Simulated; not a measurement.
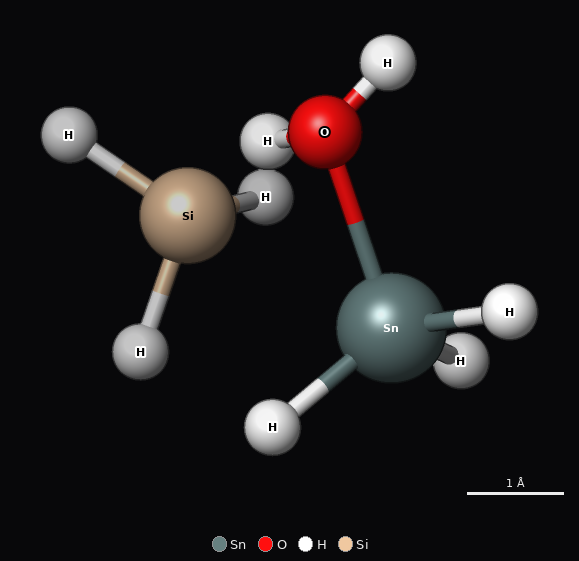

**Figure 1.** The structure as given in the input (ball-and-stick view, seen at a tilt). Sticks mark near contacts.

## SnSiH8O: molecular dynamics (part 1 of 3)

The run: molecular dynamics of SnSiH8O. Method and program: RKS B3LYP/def2-SVP.

It belongs to a series of runs on one base structure; here: dynamics from the highest image of the converged band.

### Input
```yaml
crystal:
  periodic: [false, false, false]
  atoms:
    - { symbol: Sn, position_ang: [0.015654, 0.112914, -0.131591] }
    - { symbol: O, position_ang: [-0.042891, 0.04336, 2.050006] }
    - { symbol: H, position_ang: [-0.910685, -0.050253, 2.487262] }
    - { symbol: H, position_ang: [1.556963, 0.697122, -0.56581] }
    - { symbol: H, position_ang: [-1.161044, 1.372557, -0.167086] }
    - { symbol: H, position_ang: [-0.592921, -1.243872, -0.979373] }
    - { symbol: Si, position_ang: [1.525676, -2.475801, 1.245088] }
    - { symbol: H, position_ang: [0.658218, -3.659395, 0.911123] }
    - { symbol: H, position_ang: [2.481363, -2.365748, 0.085672] }
    - { symbol: H, position_ang: [2.380908, -2.914086, 2.402949] }
    - { symbol: H, position_ang: [0.519158, -0.941396, 1.980659] }
basis:
  gaussian: { orbitals: def2-SVP }
hamiltonian:
  xc: b3lyp
md:
  timestep: 0.5
  n_steps: 200
  ensemble: nve
  temperature: 300.0
  initial_velocities: maxwell_boltzmann
  seed: 5286
```

Command:
```bash
dft run input.yaml --threads 2 --pin off --max-ram 3072MiB --backend cpu --events-out ev --progress --plain --runs-dir out
```

### What the program printed
```
Engine: dft, x86_64-unknown-linux-gnu
Functional definition: B3LYP
  parameter a0 = 0.2
  parameter ax = 0.72
  parameter ac = 0.81
  exchange = (1 - a0 - ax)*slater_x + ax*b88_x + a0*exact_x
  correlation = (1 - ac)*vwn_rpa_c + ac*lyp_c
1125 factors; integrals over basis functions are off by at most 3.7e-4 eV
mean field evaluation 1: about -15878.2402 eV, gradient 4.6e1 eV
mean field evaluation 2: about -15866.9792 eV, gradient 8.9e1 eV
mean field evaluation 4: about -15882.3475 eV, gradient 3.1e0 eV
mean field evaluation 8: about -15882.3773 eV, gradient 3.0e-2 eV
mean field -15882.37726918 eV, -583.6665991803 hartree, gradient 2.5e-5 eV, S^2 0.000000; 0 other end points of the search recorded, 0 dependent functions left out
the calculation of the forces begins
reference -15882.37757457 eV, -583.6666104034 hartree; 26, 26 occupied and 72, 72 virtual orbitals, 1125 factors
md step     0: t =     0.00 fs  T =   300.0 K  F+E_penalty+E_count = -15882.37726918 eV  E_kin = 0.349002 eV  conserved = -15882.02826718 eV  (24 SCF iters)
these checks for a lower state are left out or cut short: starts, cluster_reference, orbital_swaps, neighbouring_geometries, increment
1125 factors; integrals over basis functions are off by at most 3.7e-4 eV
mean field evaluation 16: about -15882.3745 eV, gradient 1.0e0 eV
mean field -15882.37355078 eV, -583.6664625318 hartree, gradient 5.3e-5 eV, S^2 0.000000; 0 other end points of the search recorded, 0 dependent functions left out
the calculation of the forces begins
reference -15882.37385649 eV, -583.6664737662 hartree; 26, 26 occupied and 72, 72 virtual orbitals, 1125 factors
md step     1: t =     0.50 fs  T =   296.9 K  F+E_penalty+E_count = -15882.37355078 eV  E_kin = 0.345356 eV  conserved = -15882.02819456 eV  (24 SCF iters)
[... from here on the SCF iterations and repeated set-up lines of each step are left out, up to the last step ...]
md step     2: t =     1.00 fs  T =   288.7 K  F+E_penalty+E_count = -15882.36394803 eV  E_kin = 0.335910 eV  conserved = -15882.02803762 eV  (24 SCF iters)
md step     3: t =     1.50 fs  T =   277.7 K  F+E_penalty+E_count = -15882.35087811 eV  E_kin = 0.323021 eV  conserved = -15882.02785697 eV  (24 SCF iters)
md step     4: t =     2.00 fs  T =   266.0 K  F+E_penalty+E_count = -15882.33716415 eV  E_kin = 0.309457 eV  conserved = -15882.02770725 eV  (24 SCF iters)
md step     5: t =     2.50 fs  T =   255.8 K  F+E_penalty+E_count = -15882.32516450 eV  E_kin = 0.297540 eV  conserved = -15882.02762449 eV  (24 SCF iters)
md step     6: t =     3.00 fs  T =   248.1 K  F+E_penalty+E_count = -15882.31619001 eV  E_kin = 0.288569 eV  conserved = -15882.02762146 eV  (24 SCF iters)
md step     7: t =     3.50 fs  T =   242.9 K  F+E_penalty+E_count = -15882.31029703 eV  E_kin = 0.282610 eV  conserved = -15882.02768656 eV  (24 SCF iters)
md step     8: t =     4.00 fs  T =   239.6 K  F+E_penalty+E_count = -15882.30647792 eV  E_kin = 0.278693 eV  conserved = -15882.02778519 eV  (24 SCF iters)
md step     9: t =     4.50 fs  T =   236.7 K  F+E_penalty+E_count = -15882.30322482 eV  E_kin = 0.275360 eV  conserved = -15882.02786518 eV  (24 SCF iters)
md step    10: t =     5.00 fs  T =   233.4 K  F+E_penalty+E_count = -15882.29935402 eV  E_kin = 0.271479 eV  conserved = -15882.02787456 eV  (24 SCF iters)
md step    11: t =     5.50 fs  T =   229.5 K  F+E_penalty+E_count = -15882.29480253 eV  E_kin = 0.267014 eV  conserved = -15882.02778812 eV  (24 SCF iters)
md step    12: t =     6.00 fs  T =   226.4 K  F+E_penalty+E_count = -15882.29096487 eV  E_kin = 0.263328 eV  conserved = -15882.02763681 eV  (24 SCF iters)
md step    13: t =     6.50 fs  T =   225.8 K  F+E_penalty+E_count = -15882.29019082 eV  E_kin = 0.262689 eV  conserved = -15882.02750185 eV  (24 SCF iters)
md step    14: t =     7.00 fs  T =   229.6 K  F+E_penalty+E_count = -15882.29454661 eV  E_kin = 0.267081 eV  conserved = -15882.02746556 eV  (24 SCF iters)
md step    15: t =     7.50 fs  T =   238.1 K  F+E_penalty+E_count = -15882.30457520 eV  E_kin = 0.277025 eV  conserved = -15882.02755025 eV  (24 SCF iters)
md step    16: t =     8.00 fs  T =   250.4 K  F+E_penalty+E_count = -15882.31897309 eV  E_kin = 0.291278 eV  conserved = -15882.02769506 eV  (24 SCF iters)
md step    17: t =     8.50 fs  T =   264.5 K  F+E_penalty+E_count = -15882.33549950 eV  E_kin = 0.307699 eV  conserved = -15882.02780033 eV  (24 SCF iters)
md step    18: t =     9.00 fs  T =   279.1 K  F+E_penalty+E_count = -15882.35249994 eV  E_kin = 0.324710 eV  conserved = -15882.02778980 eV  (24 SCF iters)
md step    19: t =     9.50 fs  T =   294.4 K  F+E_penalty+E_count = -15882.37009414 eV  E_kin = 0.342447 eV  conserved = -15882.02764740 eV  (24 SCF iters)
md step    20: t =    10.00 fs  T =   312.1 K  F+E_penalty+E_count = -15882.39047184 eV  E_kin = 0.363061 eV  conserved = -15882.02741035 eV  (24 SCF iters)
md step    21: t =    10.50 fs  T =   335.4 K  F+E_penalty+E_count = -15882.41736555 eV  E_kin = 0.390224 eV  conserved = -15882.02714191 eV  (24 SCF iters)
md step    22: t =    11.00 fs  T =   368.1 K  F+E_penalty+E_count = -15882.45508383 eV  E_kin = 0.428172 eV  conserved = -15882.02691207 eV  (24 SCF iters)
md step    23: t =    11.50 fs  T =   413.2 K  F+E_penalty+E_count = -15882.50743442 eV  E_kin = 0.480646 eV  conserved = -15882.02678881 eV  (24 SCF iters)
md step    24: t =    12.00 fs  T =   472.7 K  F+E_penalty+E_count = -15882.57669702 eV  E_kin = 0.549860 eV  conserved = -15882.02683723 eV  (24 SCF iters)
md step    25: t =    12.50 fs  T =   546.3 K  F+E_penalty+E_count = -15882.66267691 eV  E_kin = 0.635557 eV  conserved = -15882.02712016 eV  (24 SCF iters)
md step    26: t =    13.00 fs  T =   631.1 K  F+E_penalty+E_count = -15882.76185144 eV  E_kin = 0.734162 eV  conserved = -15882.02768985 eV  (24 SCF iters)
md step    27: t =    13.50 fs  T =   720.5 K  F+E_penalty+E_count = -15882.86671640 eV  E_kin = 0.838138 eV  conserved = -15882.02857813 eV  (24 SCF iters)
md step    28: t =    14.00 fs  T =   804.4 K  F+E_penalty+E_count = -15882.96551606 eV  E_kin = 0.935746 eV  conserved = -15882.02976986 eV  (24 SCF iters)
md step    29: t =    14.50 fs  T =   869.5 K  F+E_penalty+E_count = -15883.04269790 eV  E_kin = 1.011531 eV  conserved = -15882.03116683 eV  (24 SCF iters)
md step    30: t =    15.00 fs  T =   901.0 K  F+E_penalty+E_count = -15883.08065845 eV  E_kin = 1.048141 eV  conserved = -15882.03251722 eV  (24 SCF iters)
md step    31: t =    15.50 fs  T =   885.8 K  F+E_penalty+E_count = -15883.06380849 eV  E_kin = 1.030482 eV  conserved = -15882.03332635 eV  (24 SCF iters)
md step    32: t =    16.00 fs  T =   819.3 K  F+E_penalty+E_count = -15882.98603587 eV  E_kin = 0.953141 eV  conserved = -15882.03289504 eV  (24 SCF iters)
md step    33: t =    16.50 fs  T =   713.4 K  F+E_penalty+E_count = -15882.86058777 eV  E_kin = 0.829884 eV  conserved = -15882.03070338 eV  (24 SCF iters)
md step    34: t =    17.00 fs  T =   600.9 K  F+E_penalty+E_count = -15882.72628408 eV  E_kin = 0.699092 eV  conserved = -15882.02719185 eV  (24 SCF iters)
md step    35: t =    17.50 fs  T =   528.8 K  F+E_penalty+E_count = -15882.63929134 eV  E_kin = 0.615145 eV  conserved = -15882.02414624 eV  (23 SCF iters)
md step    36: t =    18.00 fs  T =   535.2 K  F+E_penalty+E_count = -15882.64628699 eV  E_kin = 0.622653 eV  conserved = -15882.02363393 eV  (23 SCF iters)
md step    37: t =    18.50 fs  T =   626.5 K  F+E_penalty+E_count = -15882.75493330 eV  E_kin = 0.728876 eV  conserved = -15882.02605693 eV  (23 SCF iters)
md step    38: t =    19.00 fs  T =   772.4 K  F+E_penalty+E_count = -15882.92825334 eV  E_kin = 0.898531 eV  conserved = -15882.02972208 eV  (24 SCF iters)
md step    39: t =    19.50 fs  T =   925.0 K  F+E_penalty+E_count = -15883.10865994 eV  E_kin = 1.076130 eV  conserved = -15882.03253013 eV  (23 SCF iters)
md step    40: t =    20.00 fs  T =  1044.7 K  F+E_penalty+E_count = -15883.24886288 eV  E_kin = 1.215309 eV  conserved = -15882.03355425 eV  (24 SCF iters)
md step    41: t =    20.50 fs  T =  1112.3 K  F+E_penalty+E_count = -15883.32707301 eV  E_kin = 1.293973 eV  conserved = -15882.03310022 eV  (24 SCF iters)
md step    42: t =    21.00 fs  T =  1128.0 K  F+E_penalty+E_count = -15883.34420866 eV  E_kin = 1.312275 eV  conserved = -15882.03193401 eV  (24 SCF iters)
md step    43: t =    21.50 fs  T =  1102.6 K  F+E_penalty+E_count = -15883.31339118 eV  E_kin = 1.282716 eV  conserved = -15882.03067560 eV  (24 SCF iters)
md step    44: t =    22.00 fs  T =  1049.7 K  F+E_penalty+E_count = -15883.25076004 eV  E_kin = 1.221146 eV  conserved = -15882.02961422 eV  (24 SCF iters)
md step    45: t =    22.50 fs  T =   981.6 K  F+E_penalty+E_count = -15883.17077464 eV  E_kin = 1.141983 eV  conserved = -15882.02879173 eV  (23 SCF iters)
md step    46: t =    23.00 fs  T =   908.6 K  F+E_penalty+E_count = -15883.08518169 eV  E_kin = 1.057043 eV  conserved = -15882.02813860 eV  (23 SCF iters)
md step    47: t =    23.50 fs  T =   839.0 K  F+E_penalty+E_count = -15883.00368299 eV  E_kin = 0.976088 eV  conserved = -15882.02759544 eV  (23 SCF iters)
md step    48: t =    24.00 fs  T =   780.0 K  F+E_penalty+E_count = -15882.93455620 eV  E_kin = 0.907388 eV  conserved = -15882.02716843 eV  (23 SCF iters)
md step    49: t =    24.50 fs  T =   737.1 K  F+E_penalty+E_count = -15882.88438736 eV  E_kin = 0.857475 eV  conserved = -15882.02691196 eV  (23 SCF iters)
md step    50: t =    25.00 fs  T =   713.7 K  F+E_penalty+E_count = -15882.85718089 eV  E_kin = 0.830323 eV  conserved = -15882.02685757 eV  (23 SCF iters)
md step    51: t =    25.50 fs  T =   710.8 K  F+E_penalty+E_count = -15882.85386007 eV  E_kin = 0.826899 eV  conserved = -15882.02696122 eV  (22 SCF iters)
md step    52: t =    26.00 fs  T =   727.0 K  F+E_penalty+E_count = -15882.87291190 eV  E_kin = 0.845790 eV  conserved = -15882.02712169 eV  (23 SCF iters)
md step    53: t =    26.50 fs  T =   760.4 K  F+E_penalty+E_count = -15882.91189953 eV  E_kin = 0.884648 eV  conserved = -15882.02725170 eV  (23 SCF iters)
md step    54: t =    27.00 fs  T =   809.3 K  F+E_penalty+E_count = -15882.96880209 eV  E_kin = 0.941467 eV  conserved = -15882.02733531 eV  (22 SCF iters)
md step    55: t =    27.50 fs  T =   872.4 K  F+E_penalty+E_count = -15883.04231771 eV  E_kin = 1.014884 eV  conserved = -15882.02743343 eV  (23 SCF iters)
md step    56: t =    28.00 fs  T =   948.4 K  F+E_penalty+E_count = -15883.13100072 eV  E_kin = 1.103345 eV  conserved = -15882.02765536 eV  (23 SCF iters)
md step    57: t =    28.50 fs  T =  1034.6 K  F+E_penalty+E_count = -15883.23165547 eV  E_kin = 1.203534 eV  conserved = -15882.02812176 eV  (23 SCF iters)
md step    58: t =    29.00 fs  T =  1124.9 K  F+E_penalty+E_count = -15883.33756708 eV  E_kin = 1.308635 eV  conserved = -15882.02893191 eV  (23 SCF iters)
md step    59: t =    29.50 fs  T =  1209.5 K  F+E_penalty+E_count = -15883.43713579 eV  E_kin = 1.407013 eV  conserved = -15882.03012300 eV  (23 SCF iters)
md step    60: t =    30.00 fs  T =  1273.9 K  F+E_penalty+E_count = -15883.51358833 eV  E_kin = 1.481984 eV  conserved = -15882.03160394 eV  (23 SCF iters)
md step    61: t =    30.50 fs  T =  1301.2 K  F+E_penalty+E_count = -15883.54677834 eV  E_kin = 1.513722 eV  conserved = -15882.03305680 eV  (24 SCF iters)
md step    62: t =    31.00 fs  T =  1276.1 K  F+E_penalty+E_count = -15883.51843314 eV  E_kin = 1.484568 eV  conserved = -15882.03386513 eV  (22 SCF iters)
md step    63: t =    31.50 fs  T =  1193.4 K  F+E_penalty+E_count = -15883.42157039 eV  E_kin = 1.388340 eV  conserved = -15882.03323056 eV  (22 SCF iters)
md step    64: t =    32.00 fs  T =  1066.9 K  F+E_penalty+E_count = -15883.27183520 eV  E_kin = 1.241167 eV  conserved = -15882.03066808 eV  (22 SCF iters)
md step    65: t =    32.50 fs  T =   933.8 K  F+E_penalty+E_count = -15883.11313767 eV  E_kin = 1.086345 eV  conserved = -15882.02679313 eV  (23 SCF iters)
md step    66: t =    33.00 fs  T =   845.2 K  F+E_penalty+E_count = -15883.00680734 eV  E_kin = 0.983236 eV  conserved = -15882.02357094 eV  (22 SCF iters)
md step    67: t =    33.50 fs  T =   841.5 K  F+E_penalty+E_count = -15883.00209478 eV  E_kin = 0.978982 eV  conserved = -15882.02311319 eV  (23 SCF iters)
md step    68: t =    34.00 fs  T =   928.5 K  F+E_penalty+E_count = -15883.10586885 eV  E_kin = 1.080112 eV  conserved = -15882.02575730 eV  (23 SCF iters)
md step    69: t =    34.50 fs  T =  1072.9 K  F+E_penalty+E_count = -15883.27784961 eV  E_kin = 1.248125 eV  conserved = -15882.02972478 eV  (23 SCF iters)
md step    70: t =    35.00 fs  T =  1223.3 K  F+E_penalty+E_count = -15883.45595405 eV  E_kin = 1.423132 eV  conserved = -15882.03282187 eV  (22 SCF iters)
md step    71: t =    35.50 fs  T =  1336.4 K  F+E_penalty+E_count = -15883.58868662 eV  E_kin = 1.554667 eV  conserved = -15882.03401915 eV  (23 SCF iters)
md step    72: t =    36.00 fs  T =  1391.1 K  F+E_penalty+E_count = -15883.65188122 eV  E_kin = 1.618322 eV  conserved = -15882.03355917 eV  (22 SCF iters)
md step    73: t =    36.50 fs  T =  1387.9 K  F+E_penalty+E_count = -15883.64685756 eV  E_kin = 1.614641 eV  conserved = -15882.03221656 eV  (22 SCF iters)
md step    74: t =    37.00 fs  T =  1340.2 K  F+E_penalty+E_count = -15883.58976623 eV  E_kin = 1.559082 eV  conserved = -15882.03068466 eV  (23 SCF iters)
md step    75: t =    37.50 fs  T =  1265.2 K  F+E_penalty+E_count = -15883.50122050 eV  E_kin = 1.471857 eV  conserved = -15882.02936383 eV  (23 SCF iters)
md step    76: t =    38.00 fs  T =  1178.9 K  F+E_penalty+E_count = -15883.39984712 eV  E_kin = 1.371443 eV  conserved = -15882.02840384 eV  (23 SCF iters)
md step    77: t =    38.50 fs  T =  1093.2 K  F+E_penalty+E_count = -15883.29955966 eV  E_kin = 1.271758 eV  conserved = -15882.02780138 eV  (23 SCF iters)
md step    78: t =    39.00 fs  T =  1015.9 K  F+E_penalty+E_count = -15883.20925870 eV  E_kin = 1.181784 eV  conserved = -15882.02747514 eV  (23 SCF iters)
md step    79: t =    39.50 fs  T =   951.2 K  F+E_penalty+E_count = -15883.13386099 eV  E_kin = 1.106550 eV  conserved = -15882.02731050 eV  (23 SCF iters)
md step    80: t =    40.00 fs  T =   901.5 K  F+E_penalty+E_count = -15883.07595844 eV  E_kin = 1.048770 eV  conserved = -15882.02718823 eV  (23 SCF iters)
md step    81: t =    40.50 fs  T =   868.7 K  F+E_penalty+E_count = -15883.03756539 eV  E_kin = 1.010539 eV  conserved = -15882.02702615 eV  (23 SCF iters)
md step    82: t =    41.00 fs  T =   854.8 K  F+E_penalty+E_count = -15883.02129420 eV  E_kin = 0.994472 eV  conserved = -15882.02682184 eV  (23 SCF iters)
md step    83: t =    41.50 fs  T =   862.7 K  F+E_penalty+E_count = -15883.03031565 eV  E_kin = 1.003651 eV  conserved = -15882.02666504 eV  (24 SCF iters)
md step    84: t =    42.00 fs  T =   894.2 K  F+E_penalty+E_count = -15883.06697002 eV  E_kin = 1.040286 eV  conserved = -15882.02668414 eV  (23 SCF iters)
md step    85: t =    42.50 fs  T =   948.9 K  F+E_penalty+E_count = -15883.13085999 eV  E_kin = 1.103912 eV  conserved = -15882.02694809 eV  (23 SCF iters)
md step    86: t =    43.00 fs  T =  1023.3 K  F+E_penalty+E_count = -15883.21783413 eV  E_kin = 1.190415 eV  conserved = -15882.02741874 eV  (23 SCF iters)
md step    87: t =    43.50 fs  T =  1111.1 K  F+E_penalty+E_count = -15883.32058100 eV  E_kin = 1.292584 eV  conserved = -15882.02799661 eV  (23 SCF iters)
md step    88: t =    44.00 fs  T =  1204.8 K  F+E_penalty+E_count = -15883.43016420 eV  E_kin = 1.401547 eV  conserved = -15882.02861679 eV  (23 SCF iters)
```

Time and hardware: the B3LYP/def2-SVP dynamics run behind this (11 atoms in its input) needed 3.7 min of wall time on 2 threads of AMD EPYC 9R45 (Zen 5), with a peak memory of 0.23 GiB. The host was shared, so the time is rough. The program was a development build.
